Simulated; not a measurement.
# Cd2I3: the cost of one run

Computed with an electronic-structure code (DFT PBE, scalar-relativistic, plane waves, PAW, unless a step's input says otherwise).

1 further run of the same task is left out (it didn't finish).

### Step 1. The starting structure

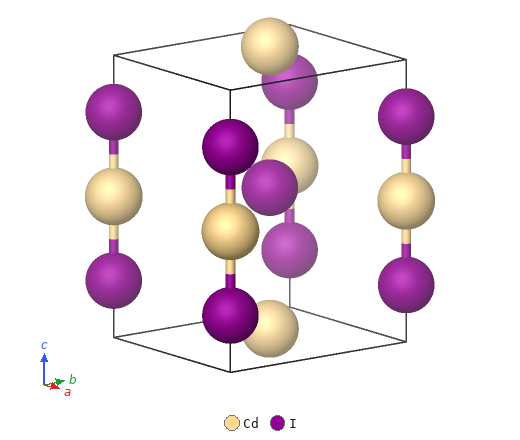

The starting structure, seen slightly off an axis (cadmium orange, iodine purple). Atoms on the faces are drawn again on the opposite ones.

Coordinates:

```
Cd I
1.0
     6.04956    0.00000    0.00000
    -3.02478    5.23907    0.00000
     0.00000    0.00000    5.84770
Cd I
2 3
Direct
  0.33333 0.66667 0.00000
  0.00000 0.00000 0.50000
  0.33333 0.66667 0.50000
  0.00000 0.00000 0.20169
  0.00000 0.00000 0.79831
```

A structure generator made this guess: random cell by space group and Wyckoff sites (P-6m2, No. 187). Lengths come from tabulated atomic sizes and are only a guess.

### Step 2. A first look at the guess

input.yaml reads:

```yaml
crystal:
  lattice:
    - [6.04955512, 0.0, 0.0]
    - [-3.02477756, 5.23906842, 0.0]
    - [0.0, 0.0, 5.84770238]
  atoms:
    - { symbol: Cd, position: [0.33333333, 0.66666667, 0.0] }
    - { symbol: Cd, position: [0.0, 0.0, 0.5] }
    - { symbol: I, position: [0.33333333, 0.66666667, 0.5] }
    - { symbol: I, position: [0.0, 0.0, 0.20169211] }
    - { symbol: I, position: [0.0, 0.0, 0.79830789] }
basis:
  ecutwfc: 420
kpoints:
  mp_grid: { grid: [3, 3, 4] }
hamiltonian:
  xc: pbe
scf:
  occupations: { method: gaussian, width: 0.1 }
  lower_state_search: "off"
output:
  forces: true
  stress: true
  eigenvalues: true
```

The run is started by

```sh
> dft run input.yaml --threads 1 --pin off --max-ram 2560MiB --backend cpu --events-out ev --progress --plain --runs-dir out
```

Q: Estimate wall time and peak memory on 1 thread of AMD EPYC 9R14 (Zen 4), shared host.

About 4.1 s, with a peak of 0.47 GiB.
